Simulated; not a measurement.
## Electronic structure of CH$_{3}$Ga···H$_{2}$O in real space

```yaml
atoms:
  - { symbol: Ga, position_ang: [-0.8377, 0.7794, -0.8923] }
  - { symbol: O, position_ang: [0.1471, -1.9458, 0.3908] }
  - { symbol: C, position_ang: [0.6863, 1.1752, 0.0130] }
  - { symbol: H, position_ang: [0.4291, -1.0694, 0.7277] }
  - { symbol: H, position_ang: [-2.2950, 0.3457, -1.2223] }
  - { symbol: H, position_ang: [-0.5901, -2.1642, 0.9954] }
  - { symbol: H, position_ang: [0.8533, 2.2328, 0.2946] }
  - { symbol: H, position_ang: [1.6069, 0.6465, -0.3069] }
```

These are results of an electronic-structure code, RKS PBE/def2-SVP, not measurements.

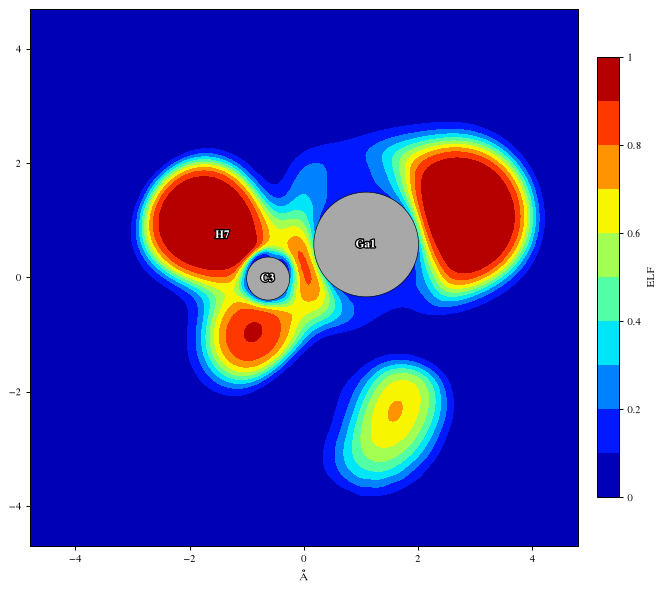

Figure 1. ELF on the plane of atoms Ga1, C3 and H7. Grey discs cover the atomic cores.

> Describe what can be read from this map.

Atoms in the plane: Ga, C and H.
C–Ga (1.82 Å): the ELF peaks at about 0.80 in the valence shell of C, 0.7 Å from its nucleus, and is about 0.45 at the midpoint.
C–H (1.11 Å): the ELF climbs to about 1 towards the hydrogen, as it does in any bond to H: a covalent bond by its length.

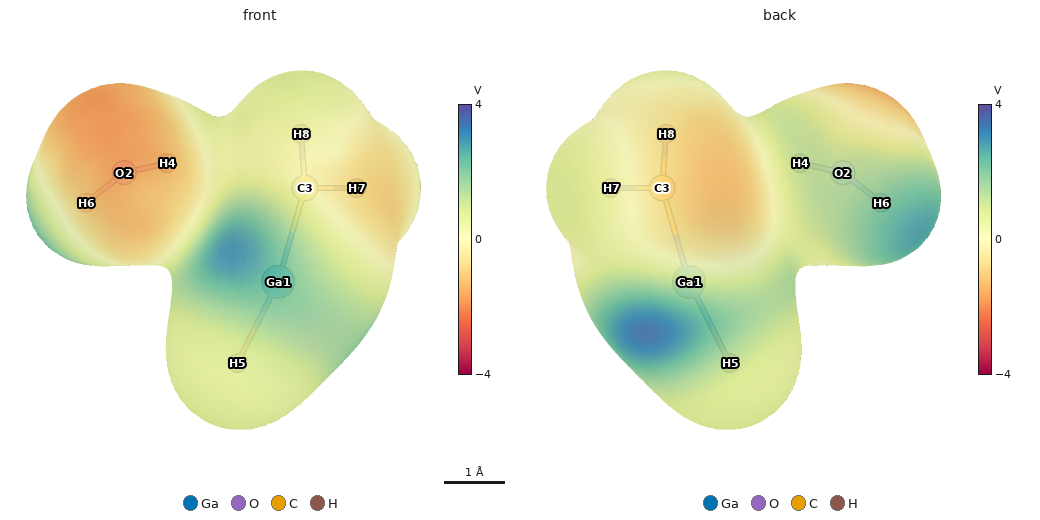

Figure 2. The electrostatic potential painted on the density surface at 0.004 e/bohr³, seen from the front and from behind; the colour scale runs from red (negative) to blue (positive).

> Which sites attract a positive test charge, and which a negative one?

A positive charge is drawn to the negative regions and a negative charge to the positive ones. The most negative region (about −1.9 V) lies over O2, the most positive (about +3.3 V) over Ga1. O2 is a likely acceptor of a hydrogen bond.

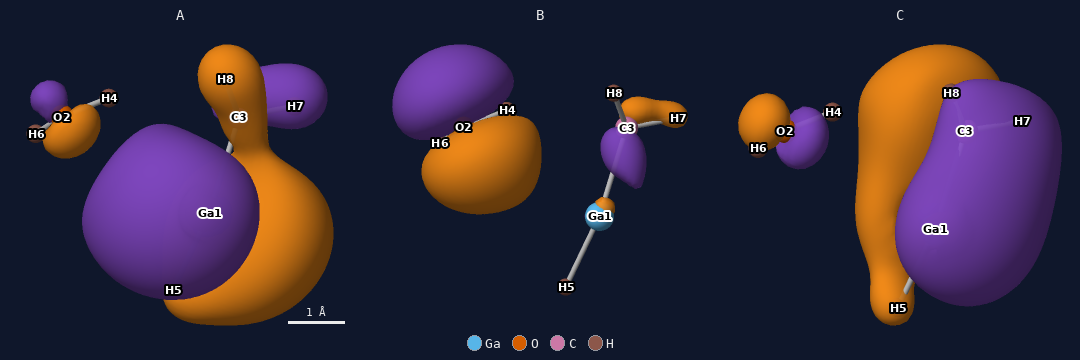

Figure 3. Three frontier orbitals at ±0.08 Å⁻³ᐟ² (orange and purple are the two phases), in no order.

> Order the three orbitals by energy and name them.

B is the HOMO−1 (−6.74 eV). By Hirshfeld shares it lies mainly on O2 (about 85 %); largely a lone pair of O2. C is the HOMO (−4.78 eV). It lies mainly on C3 (about 55 %) and Ga1 (about 30 %). A is the LUMO (−2.15 eV). Its weight (Hirshfeld) is mainly on Ga1 (about 80 %) and C3 (about 5 %).

> What is the HOMO–LUMO gap?

2.63 eV between the orbital energies.

Timing: the PBE/def2-SVP relaxation behind this (8 atoms in its input) took 21 s on 2 threads of Arm Neoverse V1, with a peak memory of 0.12 GiB. The command was `dft run input.yaml --threads 2 --pin off --max-ram 3072MiB --backend cpu --events-out ev --progress --plain --runs-dir out`. The host was shared with other jobs. The program was a development build.
